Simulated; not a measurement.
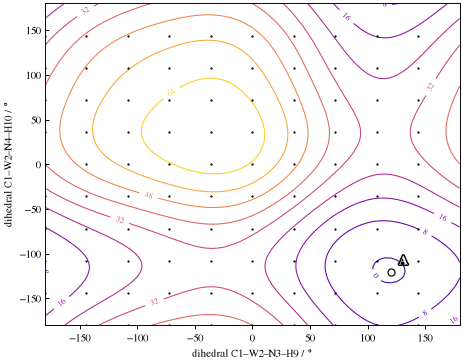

CH5FN2W, SMILES [CH3][W](=[NH])(=[NH])[F]. The first coordinate is: dihedral C1–W2–N3–H9; the second: dihedral C1–W2–N4–H10. Nothing is relaxed (all other coordinates rigid). Grid: 10 × 10 points; 79 points were computed and 21 follow by symmetry. Points are written as (first, second). Energies are in kJ/mol, from the lowest grid point. Computed with RKS SPW92 (LDA)/def2-TZVP.

The picture shows contour lines labelled in kJ/mol, dots at the grid points, the point A. Between grid points the surface is interpolated.

**What is the easiest way out of the well at A, and how high is the barrier?**

The easiest path leads from the well at about (120°, −120°) to its copy one period on. Its highest point lies about 30 kJ/mol above the bottom of the first well on the interpolated surface, at about (115°, 30°). The start is the relaxed structure and all else is held, so a fully relaxed path at this level can only be lower.

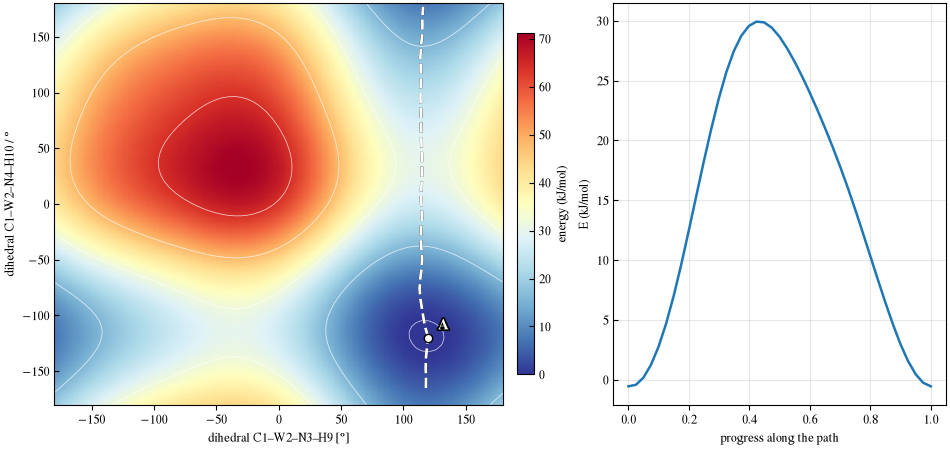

The picture shows a smooth colour map with a few white contour lines, a line along the lowest path, the energy along the path at the right. Between grid points the surface is interpolated.

The run behind this (10 atoms in its input) took 8.4 min of wall time on one thread of Arm Neoverse V2. Command: `dft run input.yaml --threads 1 --pin off --max-ram 2560MiB --backend cpu --events-out ev --progress --plain --runs-dir out`. The host was shared with other jobs. The program was a development build.
